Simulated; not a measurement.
A series of calculations on C$_{4}$H$_{9}$B

## 1. Relaxation

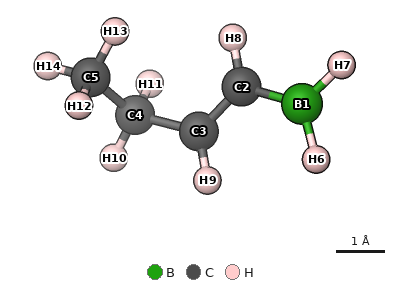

This is the input geometry for a relaxation of C₄H₉B. A ball-and-stick model, seen at a tilt.

The run was meant to prepare an end point of a later path (torsion) calculation, from a guessed geometry; whether the relaxed structure still is that end point isn't judged here.

These are results of an electronic-structure code, RKS PBE0/def2-SVP, not measurements.

Input
```yaml
crystal:
  periodic: [false, false, false]
  atoms:
    - { symbol: B, position_ang: [-1.1257, 2.062, 1.1929] }
    - { symbol: C, position_ang: [-0.8211, 0.6705, 0.6589] }
    - { symbol: C, position_ang: [-0.2204, 0.4938, -0.5233] }
    - { symbol: C, position_ang: [0.2158, -0.8733, -1.0226] }
    - { symbol: C, position_ang: [1.2594, -1.535, -0.2181] }
    - { symbol: H, position_ang: [-0.8917, 3.0816, 0.549] }
    - { symbol: H, position_ang: [-1.7036, 2.2362, 2.2192] }
    - { symbol: H, position_ang: [-1.0576, -0.1625, 1.2647] }
    - { symbol: H, position_ang: [0.0758, 1.364, -1.0876] }
    - { symbol: H, position_ang: [0.4769, -0.8053, -2.0528] }
    - { symbol: H, position_ang: [-0.7759, -1.525, -0.9697] }
    - { symbol: H, position_ang: [2.1879, -0.8847, -0.2086] }
    - { symbol: H, position_ang: [0.8879, -1.6414, 0.838] }
    - { symbol: H, position_ang: [1.4793, -2.5102, -0.6111] }
basis:
  gaussian: { orbitals: def2-SVP }
hamiltonian:
  xc: pbe0
relax:
  f_tol: 0.015
  max_steps: 40
```

Launched with:
```bash
dft run input.yaml --threads 2 --pin off --max-ram 3072MiB --backend cpu --events-out ev --progress --plain --runs-dir out
```

### What does the optimiser find from here?

The largest move after the best rigid fit is that of H8, 0.93 Å. By element the largest moves are H 0.93 Å, C 0.35 Å, B 0.20 Å. Near-neighbour distances that change, for instance: C4–H11 1.188 → 1.102 Å, C4–C5 1.475 → 1.528 Å, C2–H8 1.057 → 1.099 Å, C4–H10 1.065 → 1.106 Å. Bond angles that change, for instance: C3–C4–H11 103.8° → 109.9°, C2–C3–C4 122.6° → 126.8°, H6–B1–H7 115.0° → 118.9°. Among other motions, groups turn about C3–C4 by about 50°. The energy falls by 0.419 eV in 13 accepted moves (14 points after the start). The largest force component goes from 3.8 to 0.0084 eV/Å. The line search rejected the trial step at point 11 of the run, counted from 0.

History of the run:

```
step  E − E(0), eV  largest force component, eV/Å      note
   0        0.0000                         3.8355          
   1       -0.2173                         1.1390          
   2       -0.3258                         0.3909          
   3       -0.3367                         0.1929          
   4       -0.3490                         0.1503          
   5       -0.3709                         0.1107          
   6       -0.3806                         0.2823          
   7       -0.3901                         0.1770          
   8       -0.4058                         0.2040          
   9       -0.4145                         0.0609          
  10       -0.4165                         0.1335          
  11       -0.4147                         0.1512  rejected
  12       -0.4187                         0.0349          
  13       -0.4189                         0.0385          
  14       -0.4190                         0.0084
```

Final geometry:

```xyz
14

B    -1.2624    2.1944    1.1336
C    -1.1510    0.7589    0.6047
C    -0.1334    0.3906   -0.2072
C     0.1016   -0.9628   -0.7870
C     1.4734   -1.5315   -0.4281
H    -0.4223    3.0083    0.8139
H    -2.1640    2.5400    1.8636
H    -1.8881   -0.0120    0.8682
H     0.6131    1.1546   -0.4703
H     0.0282   -0.8796   -1.8878
H    -0.6983   -1.6512   -0.4697
H     2.2843   -0.8640   -0.7598
H     1.5756   -1.6644    0.6597
H     1.6302   -2.5104   -0.9049
```

After the run, drawn alike:

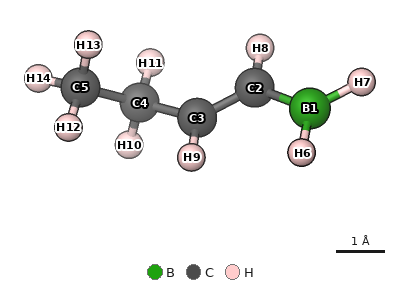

## 2. Relaxation

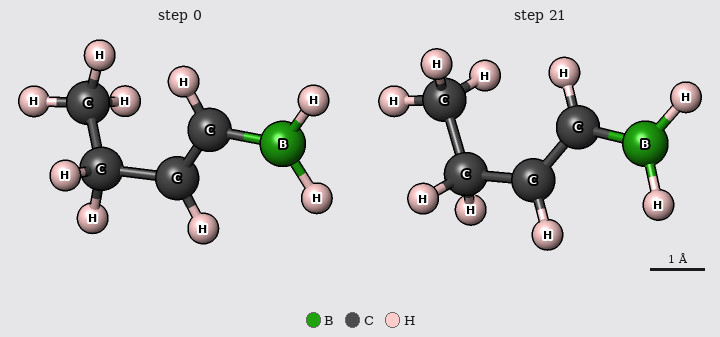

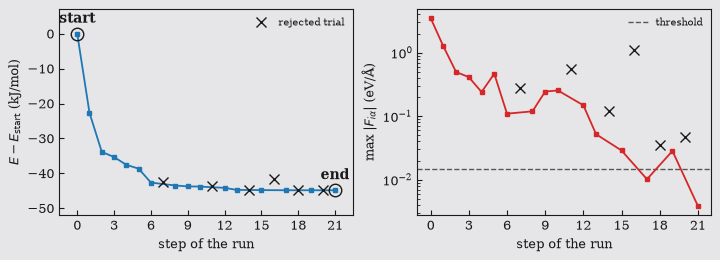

First and last geometry of a relaxation of C$_{4}$H$_{9}$B, with the history of the run. Style: ball-and-stick. Shown at a tilt.

The run was meant to prepare an end point of a later path (torsion) calculation, from a guessed geometry; whether the relaxed structure still is that end point isn't judged here.

Level of theory: RKS PBE0/def2-SVP. (no spin polarisation; force threshold 0.015 eV/Å; at most 40 steps)

Question: What do the curves and the structures tell?

Answer: It converged. An H atom moves most after the best rigid fit: 0.89 Å. Largest moves by element: H 0.89 Å, C 0.30 Å, B 0.06 Å. Near-neighbour distances that change, for instance: C–H 1.188 → 1.107 Å, C–C 1.475 → 1.518 Å, C–H 1.065 → 1.107 Å, C–H 1.134 → 1.101 Å. Bond angles that change, for instance: C–C–C 122.6° → 127.8°, H–B–H 115.0° → 118.9°, C–C–H 118.4° → 114.8°. Among other motions, groups turn about C–C by about 50°. After 15 accepted moves (21 points after the start) the energy has fallen by 44.9 kJ/mol. The largest force component goes from 3.5 to 0.0039 eV/Å. The line search rejected the trial steps at points 7, 11, 14, 16, 18, 20 of the run, counted from 0. The forces were under the threshold at step 17 (counted from 0), but the run went on from there.

## 3. Path

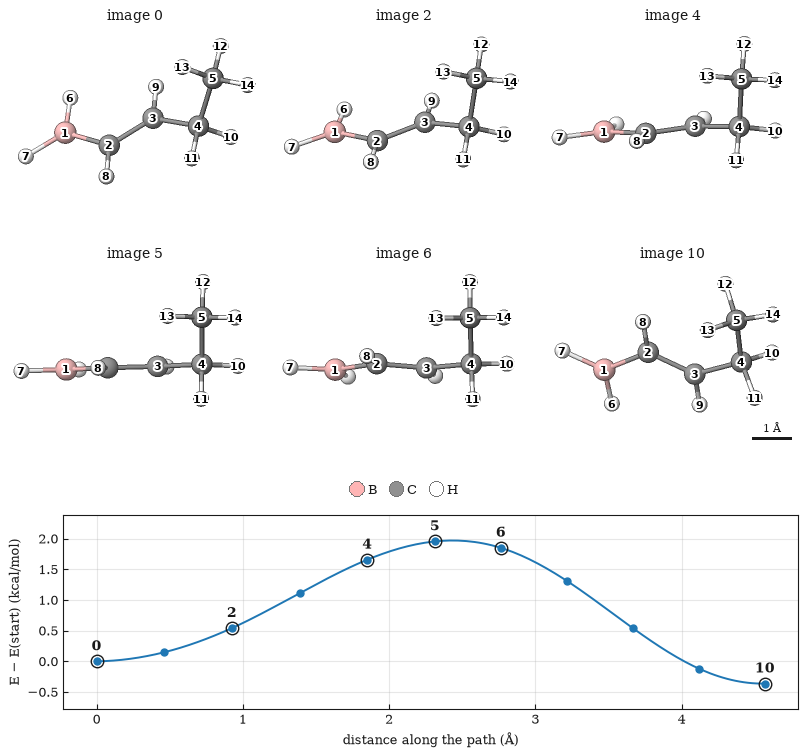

A nudged-elastic-band calculation for C4H9B. Images are numbered from 0 (start) to 10 (end). The picture is a ball-and-stick view, seen at a tilt.

The calculation used RKS PBE0/def2-SVP.

Input
```yaml
crystal:
  periodic: [false, false, false]
  atoms:
    - { symbol: B, position_ang: [-1.262621, 2.192765, 1.136398] }
    - { symbol: C, position_ang: [-1.149519, 0.756168, 0.61082] }
    - { symbol: C, position_ang: [-0.136406, 0.389442, -0.207339] }
    - { symbol: C, position_ang: [0.099575, -0.964649, -0.785002] }
    - { symbol: C, position_ang: [1.476163, -1.527066, -0.434366] }
    - { symbol: H, position_ang: [-0.42807, 3.008969, 0.808305] }
    - { symbol: H, position_ang: [-2.160286, 2.537025, 1.871965] }
    - { symbol: H, position_ang: [-1.881719, -0.01677, 0.881816] }
    - { symbol: H, position_ang: [0.605215, 1.155564, -0.477973] }
    - { symbol: H, position_ang: [0.017938, -0.88493, -1.885412] }
    - { symbol: H, position_ang: [-0.695291, -1.655183, -0.459973] }
    - { symbol: H, position_ang: [2.28206, -0.857447, -0.773841] }
    - { symbol: H, position_ang: [1.586711, -1.656477, 0.65305] }
    - { symbol: H, position_ang: [1.633251, -2.506712, -0.909548] }
basis:
  gaussian: { orbitals: def2-SVP }
hamiltonian:
  xc: pbe0
neb:
  order_check: false
  images: 9
  f_tol: 0.05
  max_iterations: 60
  initial_path: idpp
  final_atoms:
    - { symbol: B, position_ang: [-1.18752975, 2.0908956, 1.16868057] }
    - { symbol: C, position_ang: [-0.40016282, 0.83920329, 0.76445588] }
    - { symbol: C, position_ang: [-0.4195102, 0.39417185, -0.51357203] }
    - { symbol: C, position_ang: [0.28281956, -0.7943192, -1.07989096] }
    - { symbol: C, position_ang: [1.11718134, -1.61786912, -0.11602683] }
    - { symbol: H, position_ang: [-1.83510786, 2.67938962, 0.3287755] }
    - { symbol: H, position_ang: [-1.18197817, 2.51201521, 2.30390591] }
    - { symbol: H, position_ang: [0.19550596, 0.27912485, 1.49565206] }
    - { symbol: H, position_ang: [-1.01941551, 0.9633845, -1.23736869] }
    - { symbol: H, position_ang: [0.90550576, -0.43855609, -1.92299503] }
    - { symbol: H, position_ang: [-0.48162593, -1.42847243, -1.5681715] }
    - { symbol: H, position_ang: [1.91881469, -1.01630924, 0.33941422] }
    - { symbol: H, position_ang: [0.50286537, -2.02714581, 0.7007056] }
    - { symbol: H, position_ang: [1.58963855, -2.46481402, -0.63466469] }
```

Launched with:
```bash
dft run input.yaml --threads 2 --pin off --max-ram 3072MiB --backend cpu --events-out ev --progress --plain --runs-dir out
```

Q: What happens along the path, and what is the barrier?

A: Forward barrier 1.96 kcal/mol, backward barrier 2.32 kcal/mol, with image 5 at the top; the reaction energy is −0.36 kcal/mol. The motion is a rotation about the C3–C4 bond by about 125°. No bond forms or breaks between the ends. The band converged in 5 iterations. The largest component of the band force went from 1.5 to 0.034 eV/Å. The climbing image converged on the top of the path. Its vibrational analysis gives one imaginary mode (117i cm⁻¹), as a transition state must have.

The run took 2.8 min on 2 threads of Arm Neoverse V1, with other jobs on the host, peak memory 0.26 GiB.
